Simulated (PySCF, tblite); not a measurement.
**C4H11BrSi2: geometry, infrared bands and NMR shifts**

Wanted: the infrared bands and NMR shifts of C4H11BrSi2 (`C=C[SiH2][C@@H](C)[SiH2]Br`), by calculation.

The runs use tblite 0.8.0 and PySCF 2.14.0, with density-fitted response routines of our own; the level of theory stands in each step. All values are computed, except where a source is named. Atoms count from 0, in the outputs and in this text.

### Step 1. Starting geometry

18 atoms, charge 0, multiplicity 1; geometry from: force field or distance geometry start.

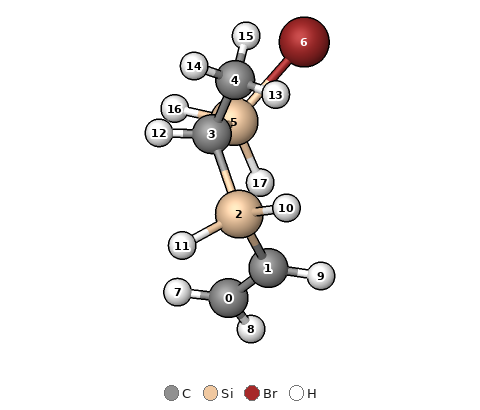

As it starts; carbon grey, silicon light orange, bromine red, hydrogen white, atoms numbered.

### Step 2. Geometry optimisation with GFN2-xTB

The job: settings as JSON, then the geometry in Å.

```
{"job": {"kind": "relax", "xc": "GFN2-xTB", "basis": "xTB"}, "charge": 0, "multiplicity": 1}
C      2.558600     1.101000    -0.687400
C      1.946300     0.386700     0.259900
Si     0.851000    -1.040900    -0.130800
C     -0.815600    -0.491600    -0.798100
C     -1.925900    -1.340000    -0.179100
Si    -1.103700     1.328400    -0.616500
Br    -2.763700     1.878400     0.763100
H      2.440800     0.923100    -1.729000
H      3.189600     1.917000    -0.339500
H      2.106600     0.622600     1.327400
H      0.735700    -1.969000     1.005200
H      1.514100    -1.791400    -1.208600
H     -0.836900    -0.733200    -1.869200
H     -1.618000    -1.836500     0.752700
H     -2.203700    -2.110700    -0.920000
H     -2.851000    -0.710000    -0.051100
H     -1.383100     1.866300    -1.948200
H      0.150100     2.006000    -0.172000
```

On the command line:

```bash
$ OMP_NUM_THREADS=1 python probes_run.py task.json out
```

This one command runs all jobs of the session in turn.

Log:

```text
step      E/eV     max force
  0    -590.22422    1.742
  1    -590.36259    0.801
  2    -590.42512    0.730
  3    -590.47040    0.558
  4    -590.52818    0.468
  5    -590.55489    0.307
  6    -590.56396    0.225
  7    -590.57202    0.189
  8    -590.57859    0.168
  9    -590.58334    0.135
 10    -590.58646    0.117
 11    -590.58963    0.132
 12    -590.59341    0.153
 13    -590.59717    0.150
 14    -590.60011    0.126
 15    -590.60275    0.138
 16    -590.60606    0.179
 17    -590.60989    0.171
 18    -590.61371    0.171
 19    -590.61785    0.181
 20    -590.62356    0.218
 21    -590.63248    0.353
 22    -590.64413    0.431
 23    -590.65442    0.356
 24    -590.66140    0.188
 25    -590.66726    0.232
 26    -590.67367    0.277
 27    -590.67637    0.443
 28    -590.68618    0.244
 29    -590.69048    0.158
 30    -590.69524    0.181
 31    -590.69913    0.192
 32    -590.70549    0.233
 33    -590.71162    0.189
 34    -590.71661    0.211
 35    -590.72047    0.188
 36    -590.72457    0.143
 37    -590.72817    0.143
 38    -590.73025    0.127
 39    -590.73206    0.136
 40    -590.73363    0.093
 41    -590.73725    0.086
 42    -590.73851    0.101
 43    -590.73999    0.072
 44    -590.74091    0.079
 45    -590.74221    0.078
 46    -590.74320    0.079
 47    -590.74390    0.066
 48    -590.74446    0.052
 49    -590.74521    0.059
 50    -590.74613    0.067
 51    -590.74699    0.066
 52    -590.74761    0.059
 53    -590.74818    0.056
 54    -590.74892    0.063
 55    -590.74990    0.086
 56    -590.75108    0.091
 57    -590.75237    0.081
 58    -590.75379    0.110
 59    -590.75538    0.096
 60    -590.75722    0.103
 61    -590.75932    0.114
 62    -590.76158    0.116
 63    -590.76435    0.121
 64    -590.76697    0.109
 65    -590.76933    0.106
 66    -590.77206    0.119
 67    -590.77593    0.136
 68    -590.77925    0.205
 69    -590.78226    0.133
 70    -590.78448    0.111
 71    -590.78789    0.144
 72    -590.79038    0.149
 73    -590.79555    0.137
 74    -590.79960    0.146
 75    -590.80429    0.163
 76    -590.80856    0.184
 77    -590.80985    0.245
 78    -590.81697    0.167
 79    -590.82118    0.111
 80    -590.82796    0.142
 81    -590.83045    0.144
 82    -590.83602    0.191
 83    -590.84102    0.214
 84    -590.84702    0.217
 85    -590.85330    0.165
 86    -590.85702    0.114
 87    -590.85845    0.179
 88    -590.86087    0.117
 89    -590.86414    0.090
 90    -590.86699    0.115
 91    -590.87005    0.104
 92    -590.87204    0.114
 93    -590.87392    0.100
 94    -590.87567    0.121
 95    -590.87769    0.123
 96    -590.87958    0.116
 97    -590.88103    0.076
 98    -590.88187    0.052
 99    -590.88243    0.051
100    -590.88289    0.058
101    -590.88333    0.055
102    -590.88373    0.044
103    -590.88407    0.039
104    -590.88436    0.039
105    -590.88464    0.035
106    -590.88494    0.036
107    -590.88526    0.048
108    -590.88558    0.050
109    -590.88593    0.055
110    -590.88632    0.049
111    -590.88672    0.045
112    -590.88707    0.047
113    -590.88736    0.051
114    -590.88761    0.046
115    -590.88778    0.023
116    -590.88786    0.014
117    -590.88789    0.013
118    -590.88792    0.012
119    -590.88794    0.010
```

Hardware: 1 thread of Arm Neoverse N1, shared host.

Step by step: (not every step is listed)

```csv
step,energy from step 0 (eV),largest force (eV/Å)
0,0.0000,1.7418
1,-0.1384,0.8011
2,-0.2009,0.7298
3,-0.2462,0.5577
4,-0.3040,0.4678
5,-0.3307,0.3068
6,-0.3397,0.2248
7,-0.3478,0.1889
8,-0.3544,0.1682
18,-0.3895,0.1708
28,-0.4620,0.2442
38,-0.5060,0.1270
48,-0.5202,0.0522
58,-0.5296,0.1097
68,-0.5550,0.2054
78,-0.5928,0.1671
88,-0.6367,0.1170
98,-0.6577,0.0519
108,-0.6614,0.0496
114,-0.6634,0.0462
115,-0.6636,0.0229
116,-0.6636,0.0139
117,-0.6637,0.0135
118,-0.6637,0.0124
119,-0.6637,0.0095
```

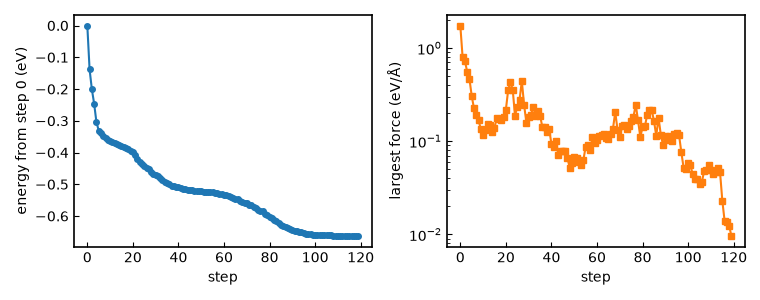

Energy and largest force along the relaxation.

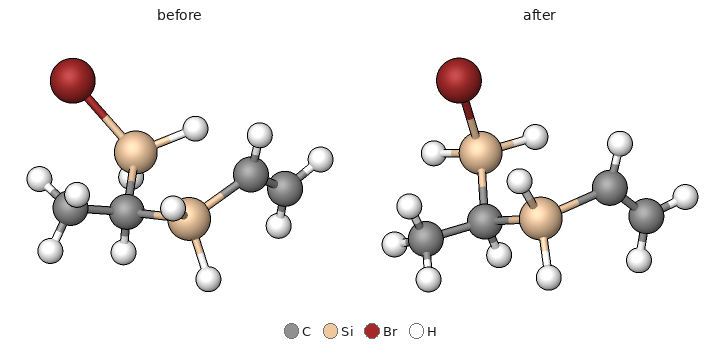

Before and after, at one scale.

Close pairs (by a distance rule), those that changed most:

```csv
bond,before (Å),after (Å),change (Å)
Si2–C3,1.877,1.922,+0.044
C1–Si2,1.841,1.884,+0.043
C3–Si5,1.852,1.893,+0.042
Si5–H17,1.493,1.456,-0.037
C4–H15,1.127,1.091,-0.036
C1–H9,1.105,1.083,-0.021
C0–H7,1.063,1.079,+0.016
C4–H14,1.105,1.089,-0.015
```

The final coordinates are the input of the step that follows.

### Step 3. Vibrational analysis with GFN2-xTB

The job: settings as JSON, then the geometry in Å.

```
{"job": {"kind": "ir", "xc": "GFN2-xTB", "basis": "xTB"}, "charge": 0, "multiplicity": 1}
C      2.818680     0.790954    -0.816420
C      2.045605     0.448203     0.202084
Si     0.767002    -0.935551     0.164159
C     -0.759536    -0.333642    -0.835811
C     -1.898010    -1.351909    -0.747741
Si    -1.343831     1.402447    -0.356413
Br    -1.844079     1.410867     1.806325
H      2.774165     0.275081    -1.762886
H      3.536432     1.595954    -0.759217
H      2.146118     1.002617     1.127526
H      0.362073    -1.255395     1.535340
H      1.287607    -2.127935    -0.515763
H     -0.446894    -0.268666    -1.884291
H     -2.258851    -1.441841     0.276024
H     -1.559667    -2.336998    -1.066599
H     -2.739565    -1.066640    -1.380084
H     -2.588384     1.785774    -1.015028
H     -0.307624     2.412998    -0.512381
```

Log:

```text
mode    cm-1     km/mol
  1     -27.9      1.38
  2      19.2      1.92
  3      61.8      1.32
  4      84.9      3.54
  5     116.0      4.21
  6     206.5      0.72
  7     229.1      0.11
  8     248.6      1.12
  9     295.7      0.11
 10     320.8      7.89
 11     409.0      9.92
 12     465.9     23.41
 13     492.4     75.51
 14     502.4     39.96
 15     558.3     13.45
 16     595.0     22.09
 17     619.2     10.65
 18     683.0    157.45
 19     722.1    389.35
 20     756.7    371.25
 21     776.1    146.93
 22     782.3    327.85
 23     802.1     99.20
 24     922.0     13.79
 25     989.4     19.18
 26    1011.2      8.39
 27    1031.9     18.48
 28    1049.7      9.65
 29    1075.8     28.95
 30    1148.2     35.14
 31    1265.7      5.00
 32    1278.3      1.29
 33    1422.8      2.18
 34    1430.6      3.37
 35    1510.7      3.53
 36    1519.5      3.16
 37    1669.8     16.04
 38    2226.1    426.87
 39    2259.2    208.20
 40    2295.4    318.91
 41    2331.9    207.02
 42    2903.5     34.89
 43    2989.8     38.26
 44    3007.5     47.73
 45    3020.4     25.39
 46    3031.6     33.34
 47    3070.2     36.22
 48    3092.8     44.01
```

Hardware: 1 thread of Arm Neoverse N1, shared host.

Which atoms move in the most intense modes:

```csv
cm⁻¹,km/mol,atoms
683,157.4,"H11 31 %, H10 27 %, C1 21 %"
722,389.4,"H16 27 %, H17 21 %, Si2 12 %"
757,371.2,"Si2 24 %, H16 18 %, H17 15 %"
782,327.9,"H17 41 %, H16 41 %"
2226,426.9,H11 95 %
2259,208.2,H10 96 %
2295,318.9,H16 89 %
2332,207.0,H17 90 %
```

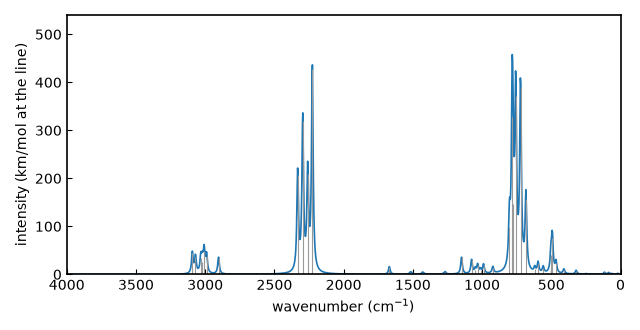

The infrared spectrum from these modes, unscaled. Lines are broadened to a width of 14 cm⁻¹ (Lorentzian).

### Step 4. NMR shieldings: PBE0/pcSseg-1

Settings changed since step 3:

```diff
@@ -1,2 +1,2 @@
-{"job": {"kind": "ir", "xc": "GFN2-xTB", "basis": "xTB"}, "charge": 0, "multiplicity": 1}
+{"job": {"kind": "nmr", "xc": "PBE0", "basis": "pcSseg-1"}, "charge": 0, "multiplicity": 1}
 C      2.818680     0.790954    -0.816420
```

Level: GIAO PBE0/pcSseg-1 NMR shielding, non-relativistic, gas phase.

Log:

```text
coarse grid: 68072 points
cycle   1  E = -3311.1002466637  dE = -7.908e-01  |g| = 7.904e-01  |ddm| = 3.851e+00
cycle   2  E = -3311.0942498426  dE =  5.997e-03  |g| = 5.545e-01  |ddm| = 8.095e-01
cycle   3  E = -3311.1492785564  dE = -5.503e-02  |g| = 1.704e-01  |ddm| = 5.801e-01
cycle   4  E = -3311.1564555649  dE = -7.177e-03  |g| = 4.460e-02  |ddm| = 1.844e-01
cycle   5  E = -3311.1569007683  dE = -4.452e-04  |g| = 1.351e-02  |ddm| = 4.879e-02
cycle   6  E = -3311.1569443700  dE = -4.360e-05  |g| = 3.305e-03  |ddm| = 1.240e-02
cycle   7  E = -3311.1569468979  dE = -2.528e-06  |g| = 1.118e-03  |ddm| = 3.682e-03
final grid: 140856 points
cycle   8  E = -3311.1569200641  dE =  3.022e-07  |g| = 1.665e-03  |ddm| = 3.120e-03
cycle   9  E = -3311.1569188938  dE =  1.170e-06  |g| = 2.689e-03  |ddm| = 3.484e-03
cycle  10  E = -3311.1569207608  dE = -1.867e-06  |g| = 2.214e-04  |ddm| = 2.172e-03
cycle  11  E = -3311.1569207733  dE = -1.245e-08  |g| = 2.263e-05  |ddm| = 2.017e-04
cycle  12  E = -3311.1569207734  dE = -1.287e-10  |g| = 6.306e-06  |ddm| = 2.978e-05
converged SCF energy = -3311.1569207734

GIAO shielding tensors (ppm)
atom      isotropic    diamagn.    paramagn.     s11        s22        s33       span
  0 C       41.602     253.736    -212.134    -86.763     46.526    165.044    251.807
  1 C       46.425     262.462    -216.037    -75.568     32.896    181.947    257.515
  2 Si     393.156     882.355    -489.199    372.178    381.609    425.681     53.503
  3 C      176.038     257.616     -81.578    166.633    178.585    182.895     16.262
  4 C      174.821     245.827     -71.005    164.633    169.538    190.292     25.658
  5 Si     355.476     879.467    -523.991    296.487    369.384    400.557    104.070
  6 Br    2827.666    3126.681    -299.015   2712.990   2868.132   2901.876    188.886
  7 H       25.584      31.894      -6.310     21.187     24.784     30.782      9.595
  8 H       25.080      28.725      -3.645     21.602     24.505     29.134      7.532
  9 H       25.024      32.264      -7.241     21.889     24.561     28.621      6.732
 10 H       27.268      30.850      -3.582     24.056     27.067     30.681      6.624
 11 H       27.356      30.862      -3.507     23.717     25.516     32.833      9.116
 12 H       31.285      34.089      -2.804     26.643     28.874     38.338     11.695
 13 H       30.313      30.040       0.273     25.168     30.701     35.071      9.903
 14 H       30.385      29.435       0.950     24.945     28.343     37.866     12.921
 15 H       30.336      28.754       1.583     25.311     27.365     38.333     13.022
 16 H       26.453      28.924      -2.470     21.251     24.951     33.158     11.907
 17 H       26.339      30.139      -3.800     22.533     24.809     31.675      9.142
```

Run time: 88 s. Hardware: 1 thread of Arm Neoverse N1, shared host; peak memory 0.96 GiB.

The references, computed at this level on geometries of the same kind, shield at (ppm): 1H TMS 31.72, 13C TMS 186.9, 29Si TMS 349.2, 79Br HBr 2622. Their shielding less the atom's gives the shift. The references are single molecules in the gas phase. Atoms listed in one row are averaged.

```csv
atoms,environment,σ (ppm),δ (ppm),δ scaled to CDCl3
C0,terminal =CH2 carbon,41.6,145.3,139.9
C1,alkene CH,46.4,140.5,135.2
C4,methyl carbon,174.8,12.1,9.9
C3,sp3 CH bonded to 2 Si,176.0,10.9,8.7
H9,hydrogen on an alkene CH,25.02,6.69,6.42
H8,hydrogen on a terminal =CH2 carbon,25.08,6.64,6.36
H7,hydrogen on a terminal =CH2 carbon,25.58,6.13,5.89
H17,"hydrogen on a silicon bonded to C, Br",26.34,5.38,–
H16,"hydrogen on a silicon bonded to C, Br",26.45,5.26,–
H10,hydrogen on a silicon bonded to 2 C,27.27,4.45,–
H11,hydrogen on a silicon bonded to 2 C,27.36,4.36,–
"H13, H14, H15",hydrogen on a methyl carbon,30.34,1.37,1.40
H12,hydrogen on an sp3 CH bonded to 2 Si,31.28,0.43,0.51
Si5,"silicon bonded to C, Br, 2 H",355.5,-6.3,–
Si2,"silicon bonded to 2 C, 2 H",393.2,-44.0,–
Br6,bromine bonded to Si,2828,-206,–
```

The scaled column applies a straight-line fit of computed shieldings to shifts measured in CDCl3, with any fitted terms for Cl, Br or S neighbours (root-mean-square error 0.16 ppm for H, 1.9 ppm for C).

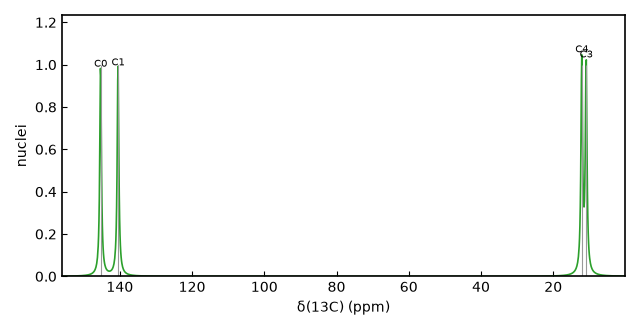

13C lines at the computed shifts, without couplings. Lines are broadened to a width of 0.54 ppm (Lorentzian).

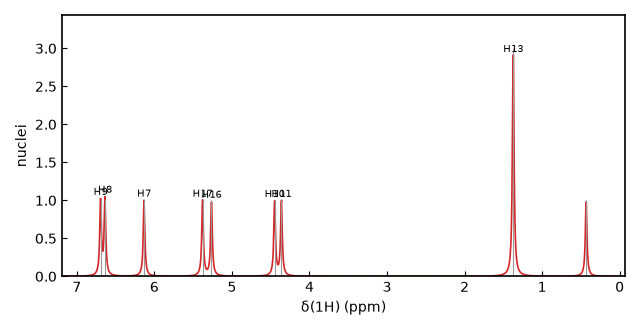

1H lines at the computed shifts, without couplings. Lines are broadened to a width of 0.03 ppm (Lorentzian).

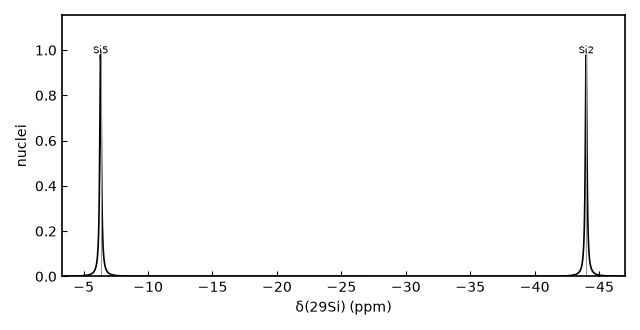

29Si lines at the computed shifts, without couplings. Lines are broadened to a width of 0.15 ppm (Lorentzian).

The run also stored atomic charges by several schemes (e):

```csv
atoms,Mulliken,IAO,Hirshfeld,ESP fit
C0,-0.15,-0.27,-0.08,-0.34
C1,-0.50,-0.42,-0.14,-0.22
Si2,0.70,0.75,0.33,0.31
C3,-0.85,-0.65,-0.19,-0.03
C4,-0.25,-0.41,-0.12,-0.56
Si5,0.73,0.72,0.32,0.12
Br6,-0.39,-0.28,-0.11,-0.16
```

ESP fit charges:

C0 -0.34; C1 -0.22; Si2 0.31; C3 -0.03; C4 -0.56; Si5 0.12; Br6 -0.16; H7 0.15; H8 0.17; H9 0.14; H10 -0.06; H11 -0.08; H12 0.12; H13 0.16; H14 0.15; H15 0.16; H16 0.00; H17 -0.01

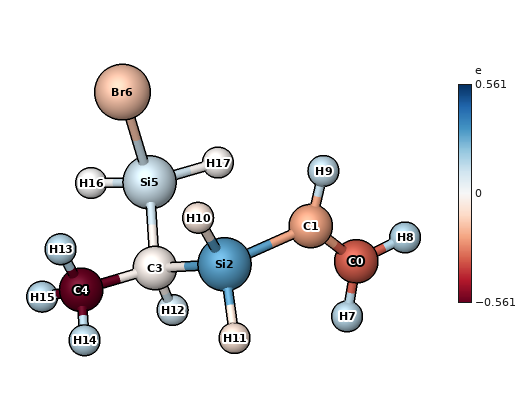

ESP fit charges, as colours on the atoms.

Mayer bond orders: C0–C1 1.99, C1–Si2 0.88, Si2–C3 0.85, C3–C4 1.02, C3–Si5 0.91, Si5–Br6 0.89.

Orbitals, density, ELF and potential are computed afterwards from the orbital file.

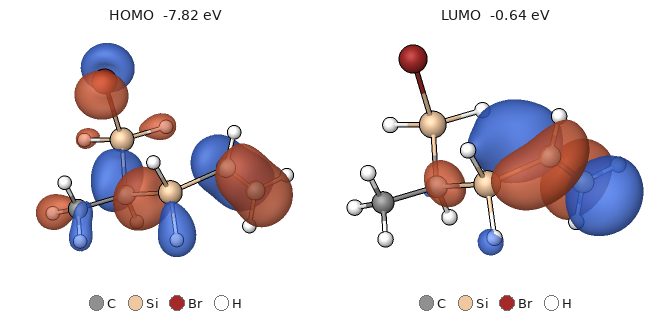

PBE0/pcSseg-1 orbitals near the gap, drawn at the value that encloses 70 % of each; the two colours are the two signs.

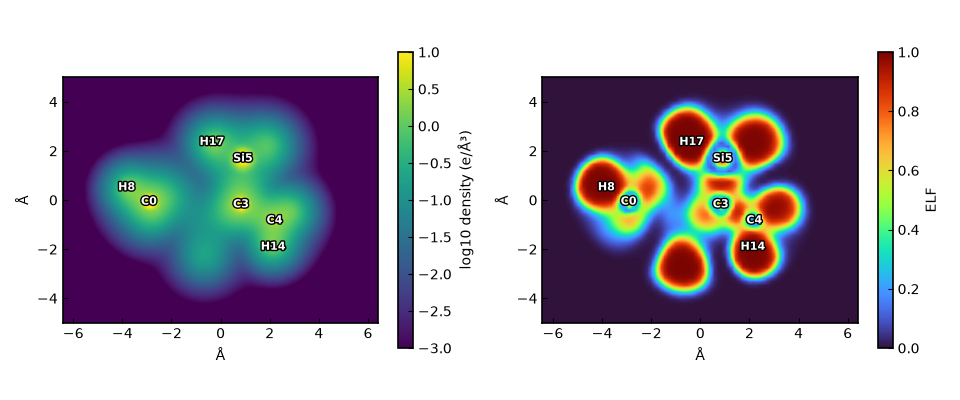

Density (left) and ELF (right) in a plane through or near 7 of the atoms.

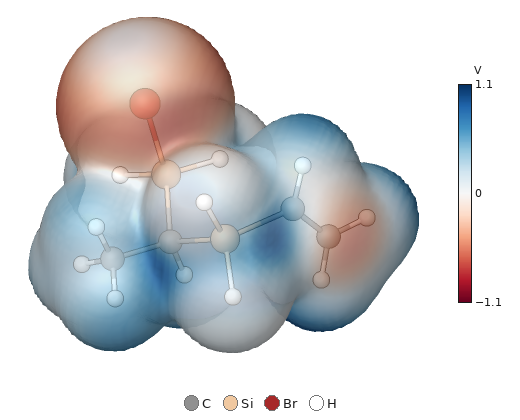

Electrostatic potential on the surface of density 0.002 e/bohr³; red is low, blue high. It runs from -0.61 V near Br6 to 1.10 V near H12.

### Step 5. Results

| quantity | value |
| --- | --- |
| strongest single infrared mode (GFN2-xTB) | 2226 cm⁻¹, 427 km/mol |
| zero-point energy (GFN2-xTB) | 81.9 kcal/mol |
| 13C shifts against TMS (PBE0/pcSseg-1) | 145.3, 140.5, 12.1, 10.9 ppm |
| 1H shifts against TMS (PBE0/pcSseg-1, means over atoms taken as alike) | 6.69, 6.64, 6.13, 5.38, 5.26, 4.45, 4.36, 1.37, 0.43 ppm |
| 29Si shifts against TMS (PBE0/pcSseg-1) | -6.3, -44.0 ppm |
| 79Br shifts against HBr (PBE0/pcSseg-1) | -206 ppm |
| surface potential, least and greatest | -0.61 V and 1.10 V |

The optimisation took 119 steps and gained 0.664 eV; among the close pairs (by a distance rule), Si2–C3 changed most, from 1.877 to 1.922 Å. The lowest mode is imaginary (28i cm⁻¹), so the xTB geometry is not a minimum. The strongest single mode, at 2226 cm⁻¹, moves mainly H11. Unscaled tight-binding wavenumbers are off by several per cent, some by more. Its intensities can rank the bands wrongly. The most deshielded carbon is C0 (terminal =CH2 carbon), at 145.3 ppm: the olefinic region. H9 (hydrogen on an alkene CH) lies farthest downfield among hydrogen, at 6.69 ppm; olefinic region. By nearest atom (PBE0/pcSseg-1), the HOMO sits on C0, C1, C3 about 18 % each; Br6 12 % and the LUMO on C0, C1 about 26 % each; H7, H8, H9 about 7 % each. Spin-orbit coupling is left out, which matters for shieldings and couplings at and beside the heavy atoms.
